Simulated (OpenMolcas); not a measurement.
# A workflow on NO+ (nitrosonium)

We compute the energy (UHF/STO-3G), then a single-point energy (CASSCF(6,6)/STO-3G), then the energy (CASPT2(6,6)/STO-3G), then the energy (SC-NEVPT2(6,6)/STO-3G) of NO+ (nitrosonium). 

The results are computed with OpenMolcas 26.06.

3 further runs of the same task are left out: 1 for a known fault of the program, 1 that didn't finish, 1 set aside as unsound or not needed.

### Step 1. The system as given

NO+: 2 atoms, total charge +1, spin state singlet. As SMILES, `N#[O+]`. The N1–O2 distance was set to 1.861 Å, away from the relaxed value.

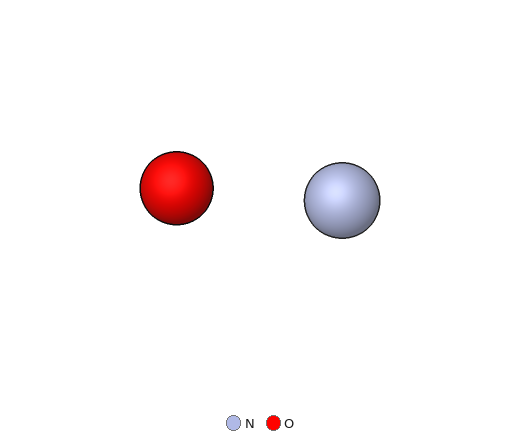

The structure, seen from a chosen angle (nitrogen light blue, oxygen red).

### Step 2. The energy at UHF/STO-3G (run 1)

Input file mol.xyz:

```xyz
2

N      0.000000     0.000000    -0.797380
O      0.000000     0.000000     1.063220
```

Input file step1.inp:

```
&GATEWAY
BasLib=$CurrDir
Coord=mol.xyz
Basis=STO-3G
Group=NoSym
&SEWARD
&SCF
UHF
Charge=1
Scramble=0.25
PrOrbitals=1 1
```

The basis set STO-3G is read from a file made from the Basis Set Exchange's data (not shown).

Launch:

```sh
$ export MOLCAS_MEM=1860
$ pymolcas step1.inp > step1.log
```

Log:

```text
--- Start Module: gateway ---
[...]
--- Stop Module: gateway /rc=_RC_ALL_IS_WELL_ ---
--- Start Module: seward ---
[...]
      Basis functions           10
--- Stop Module: seward /rc=_RC_ALL_IS_WELL_ ---
--- Start Module: scf ---
[...]
       Convergence after  45 Iterations
[...]
::    Total SCF energy                               -127.0786115206
[...]
      Total spin, S                                     1.0374841909
[...]
      Total electronic charge=   14.000000
      Total            charge=    1.000000
[...]
      Dipole Moment (debye):
      Origin of the operator (angstrom)=    0.0000    0.0000    0.1947
                   X= -1.7133E-05               Y=  2.2533E-05               Z= -7.0747E-01           Total=  7.0747E-01
      Center of Charge (angstrom)
[...]
--- Stop Module: scf /rc=_RC_ALL_IS_WELL_ ---
[...]
```

Run time: 2.7 s. Hardware: 1 thread of AMD EPYC 9R14 (Zen 4), shared host; peak memory 0.37 GiB.

### Step 3. A single-point energy at CASSCF(6,6)/STO-3G (run 2)

mol.xyz is that of step 2.

Input file step2.input:

```
* NO CASSCF

&GATEWAY
 BasLib = $CurrDir
 Coord = mol.xyz
 Basis = STO-3G
 Group = NoSym

&SEWARD

&RASSCF
 FileOrb = $CurrDir/step1.UnaOrb
 Spin = 1
 Nactel = 6 0 0
 Inactive = 4
 Ras2 = 6
 OrbListing = Nothing
 OrbAppear = Compact
```

The basis set STO-3G is read from a file made from the Basis Set Exchange's data (not shown).

Launch:

```sh
$ export MOLCAS_MEM=1860
$ pymolcas step2.input > step2.log
```

Log:

```text
--- Start Module: gateway ---
[...]
--- Stop Module: gateway /rc=_RC_ALL_IS_WELL_ ---
--- Start Module: seward ---
[...]
      Basis functions           10
--- Stop Module: seward /rc=_RC_ALL_IS_WELL_ ---
--- Start Module: rasscf ---
[...]
      Number of active orbitals                  6
[...]
      Spin quantum number                      0.0
[...]
      Active orbitals                            6
[...]
      Number of CSFs                           175
[...]
      Number of root(s) required                 1
[...]
      Convergence after  8 iterations
[...]
      printout of CI-coefficients larger than  0.05 for root  1
      energy=    -127.242145
      conf/sym  111111     Coeff  Weight
             1  222000   0.58990 0.34798
            11  220200  -0.36888 0.13607
            18  2udud0  -0.35945 0.12920
            26  u2du0d   0.18037 0.03253
            31  202020  -0.36888 0.13607
            39  ud20ud   0.18037 0.03253
[...]
      Natural orbitals and occupation numbers for root  1
      sym 1:   1.783478   1.320628   1.320628   0.679413   0.679413   0.216441
      ************************************************************************************************************************
      *                                                    Final results                                                     *
[...]
::    RASSCF root number  1 Total energy:   -127.24214498
[...]
      Total electronic charge=   14.000000
      Total            charge=    1.000000
[...]
      Dipole Moment (debye):
      Origin of the operator (angstrom)=    0.0000    0.0000    0.1947
                   X= -1.2666E-06               Y=  2.5961E-06               Z=  6.3704E-01           Total=  6.3704E-01
      Center of Charge (angstrom)
[...]
--- Stop Module: rasscf /rc=_RC_ALL_IS_WELL_ ---
[...]
```

Wall time 2 s (1 thread of AMD EPYC 9R14 (Zen 4), shared host); peak memory 0.37 GiB.

### Step 4. The energy at CASPT2(6,6)/STO-3G (run 3)

mol.xyz is that of step 3.

Input file step3.inp:

```
* NO CASPT2
>>> EXPORT MOLCAS_PRINT=2
&gateway
baslib = $CurrDir
coord = mol.xyz
basis = STO-3G
group = NoSym
&seward
&rasscf
fileorb = $CurrDir/step2.RasOrb
spin = 1
nactel = 6 0 0
inactive = 4
ras2 = 6
orblisting = Nothing
orbappear = Compact
&caspt2
imaginary = 0.1
frozen = 2
```

The basis set STO-3G is read from a file made from the Basis Set Exchange's data (not shown).

Launch:

```sh
$ export MOLCAS_MEM=1860
$ pymolcas step3.inp > step3.log
```

Log:

```text
--- Start Module: gateway ---
[...]
--- Stop Module: gateway /rc=_RC_ALL_IS_WELL_ ---
[...]
      Basis functions           10
[...]
--- Start Module: rasscf ---
[...]
      Number of active orbitals                  6
[...]
      Spin quantum number                      0.0
[...]
      Active orbitals                            6
[...]
      Number of CSFs                           175
[...]
      Number of root(s) required                 1
[...]
      Convergence after  4 iterations
[...]
      printout of CI-coefficients larger than  0.05 for root  1
      energy=    -127.242145
      conf/sym  111111     Coeff  Weight
             1  222000   0.58990 0.34798
            11  220200  -0.36888 0.13607
            18  2udud0  -0.35944 0.12920
            26  u2du0d   0.18037 0.03253
            31  202020  -0.36888 0.13607
            39  ud20ud   0.18037 0.03253
[...]
      Natural orbitals and occupation numbers for root  1
      sym 1:   1.783476   1.320629   1.320629   0.679411   0.679411   0.216443
      ************************************************************************************************************************
      *                                                    Final results                                                     *
[...]
::    RASSCF root number  1 Total energy:   -127.24214498
[...]
      Total electronic charge=   14.000000
      Total            charge=    1.000000
[...]
      Dipole Moment (debye):
      Origin of the operator (angstrom)=    0.0000    0.0000    0.1947
                   X= -1.8581E-07               Y=  3.3605E-07               Z=  6.3707E-01           Total=  6.3707E-01
      Center of Charge (angstrom)
[...]
--- Stop Module: rasscf /rc=_RC_ALL_IS_WELL_ ---
--- Start Module: caspt2 ---
[...]
 ###    WARNING: User changed nr of frozen orbitals.                         ###
 ###############################################################################
[...]
      E2 (Variational):          -0.0065472057
      Total energy:            -127.2486921822
[...]
      Reference weight:           0.99571
[...]
::    CASPT2 Root  1     Total energy:   -127.24869218
[...]
--- Stop Module: caspt2 /rc=_RC_ALL_IS_WELL_ ---
[...]
```

Run time: 2 s. Hardware: 1 thread of AMD EPYC 9R14 (Zen 4), shared host; peak memory 0.37 GiB.

### Step 5. The energy at SC-NEVPT2(6,6)/STO-3G (run 4)

mol.xyz is that of step 4.

Input file step4.input:

```
* NO NEVPT2

&GATEWAY
  BasLib=$CurrDir
  Coord=mol.xyz
  Basis=STO-3G
  Group=NoSym

&SEWARD

&RASSCF
  FileOrb=$CurrDir/step2.RasOrb
  Spin=1
  Nactel=6 0 0
  Inactive=4
  Ras2=6
  OrbListing=Nothing
  OrbAppear=Compact

&CASPT2
  SC-NEVPT2
  Frozen=2
```

The basis set STO-3G is read from a file made from the Basis Set Exchange's data (not shown).

Launch:

```sh
$ export MOLCAS_MEM=1860
$ pymolcas step4.input > step4.log
```

Log:

```text
--- Start Module: gateway ---
[...]
--- Stop Module: gateway /rc=_RC_ALL_IS_WELL_ ---
[...]
      Basis functions           10
[...]
--- Start Module: rasscf ---
[...]
      Number of active orbitals                  6
[...]
      Spin quantum number                      0.0
[...]
      Active orbitals                            6
[...]
      Number of CSFs                           175
[...]
      Number of root(s) required                 1
[...]
      Convergence after  4 iterations
[...]
      printout of CI-coefficients larger than  0.05 for root  1
      energy=    -127.242145
      conf/sym  111111     Coeff  Weight
             1  222000   0.58990 0.34798
            11  220200  -0.36888 0.13607
            18  2udud0  -0.35944 0.12920
            26  u2du0d   0.18037 0.03253
            31  202020  -0.36888 0.13607
            39  ud20ud   0.18037 0.03253
[...]
      Natural orbitals and occupation numbers for root  1
      sym 1:   1.783476   1.320629   1.320629   0.679411   0.679411   0.216443
      ************************************************************************************************************************
      *                                                    Final results                                                     *
[...]
::    RASSCF root number  1 Total energy:   -127.24214498
[...]
      Total electronic charge=   14.000000
      Total            charge=    1.000000
[...]
      Dipole Moment (debye):
      Origin of the operator (angstrom)=    0.0000    0.0000    0.1947
                   X= -1.8581E-07               Y=  3.3605E-07               Z=  6.3707E-01           Total=  6.3707E-01
      Center of Charge (angstrom)
[...]
--- Stop Module: rasscf /rc=_RC_ALL_IS_WELL_ ---
--- Start Module: caspt2 ---
[...]
 ###    WARNING: User changed nr of frozen orbitals.                         ###
 ###############################################################################
[...]
      E2 (Variational):          -0.0047985001
[...]
      E2 (Variational):          -0.0047477698
      Total energy:            -127.2468927462
[...]
      Reference weight:           0.99788
[...]
::    SC-NEVPT2 Root  1     Total energy:   -127.24689275
[...]
--- Stop Module: caspt2 /rc=_RC_ALL_IS_WELL_ ---
[...]
```

Wall time 2 s (1 thread of AMD EPYC 9R14 (Zen 4), shared host); peak memory 0.37 GiB.

### Step 6. What came out

| quantity | value |
| --- | --- |
| run 1, UHF/STO-3G: total energy | -127.07861 Eh |
| run 1, UHF/STO-3G: HOMO energy | -22.89 eV |
| run 1, UHF/STO-3G: LUMO energy | -7.17 eV |
| run 1, UHF/STO-3G: HOMO–LUMO gap | 15.72 eV |
| run 1, UHF/STO-3G: ⟨S²⟩ | 2.114 |
| run 2, CASSCF(6,6)/STO-3G: total energy | -127.24214 Eh |
| run 3, CASPT2(6,6)/STO-3G: total energy | -127.24869 Eh |
| run 4, SC-NEVPT2(6,6)/STO-3G: total energy | -127.24689 Eh |

**Reading.** ⟨S²⟩ (run 1, UHF/STO-3G) is 2.11 where a pure singlet has 0.00: the reference is spin-contaminated.
